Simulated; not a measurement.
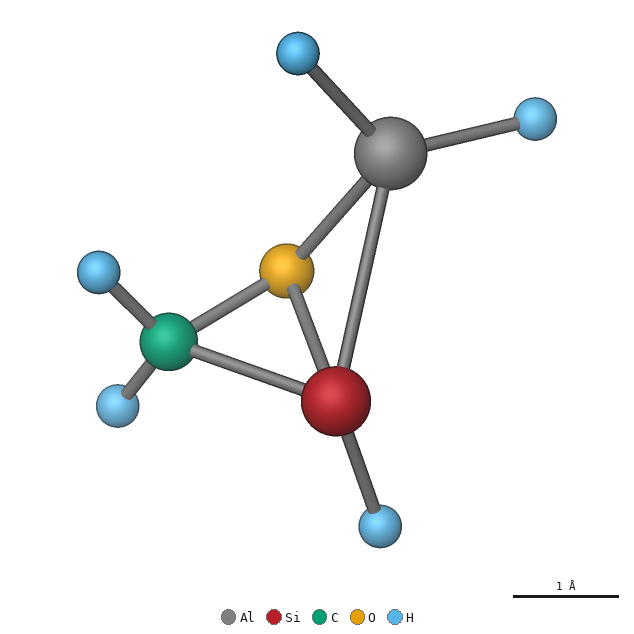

Starting geometry of the run.

Input file:

```yaml
crystal:
  periodic: [false, false, false]
  atoms:
    - {symbol: Al, position_ang: [-0.910209, 0.977170, -0.870645]}
    - {symbol: Si, position_ang: [1.273681, 0.463600, 0.120323]}
    - {symbol: C, position_ang: [0.242777, -0.829707, 0.987396]}
    - {symbol: O, position_ang: [-0.182602, -0.652519, -0.383096]}
    - {symbol: H, position_ang: [-0.941756, 1.127821, -2.441111]}
    - {symbol: H, position_ang: [-1.972996, 1.519692, 0.168346]}
    - {symbol: H, position_ang: [2.460087, -0.269863, -0.437305]}
    - {symbol: H, position_ang: [-0.517847, -0.550285, 1.713087]}
    - {symbol: H, position_ang: [0.637267, -1.832310, 1.125907]}
basis:
  gaussian: {orbitals: "6-31G*"}
hamiltonian: {xc: {name: BLYP}}
md: {timestep: 1 fs, n_steps: 30, ensemble: nve, temperature: 700, initial_velocities: maxwell_boltzmann, seed: 308}
```

Command:

```sh
dft run in.yaml --threads 2 --pin off --events-out ev --progress --plain --max-ram 4352MiB
```

Result (its end):

```
mean field -17636.73597119 eV, -648.1380923323 hartree, gradient 1.5e-5 eV, S^2 0.000000; 1 other end points of the search recorded, 0 dependent functions left out
the calculation of the forces begins
reference -17636.73632024 eV, -648.1381051594 hartree; 23, 23 occupied and 55, 55 virtual orbitals, 932 factors
md step    30: t =    30.00 fs  T =   217.1 K  F+E_penalty+E_count = -17636.73597119 eV  E_kin = 0.196460 eV  conserved = -17636.53951122 eV  (30 SCF iters)
Total energy: -17636.73632024 eV, -648.1381051594 hartree
Atom 0 at    -1.038733     0.994333    -0.892577 Å, force     1.213743    -1.158391    -0.007176 eV/Å
Atom 1 at     1.395661     0.463584     0.153178 Å, force     0.473041    -1.192621     0.000003 eV/Å
Atom 2 at     0.219551    -0.834655     0.959898 Å, force    -1.307999     3.383834     1.767798 eV/Å
Atom 3 at    -0.134790    -0.674270    -0.406758 Å, force    -1.053847     0.773640    -1.420924 eV/Å
Atom 4 at    -1.035973     1.175244    -2.468520 Å, force    -0.027296     0.031628     0.042982 eV/Å
Atom 5 at    -2.025562     1.494001     0.208429 Å, force    -0.211098     0.158510     0.255998 eV/Å
Atom 6 at     2.457924    -0.631061    -0.164345 Å, force     0.027388     0.763902    -0.401084 eV/Å
Atom 7 at    -0.476345    -0.271566     1.658125 Å, force     0.137466    -0.765840    -0.504661 eV/Å
Atom 8 at     0.304202    -1.826307     1.270109 Å, force     0.748603    -1.994660     0.267064 eV/Å
Dipole moment:    -0.160335     0.034308     0.138053 e Å
```

The run converged.

Run time: the calculation behind this (9 atoms in its input) took 41 s (wall time) on 2 threads of Arm Neoverse V2. The host was shared with other jobs. The program was a development build.
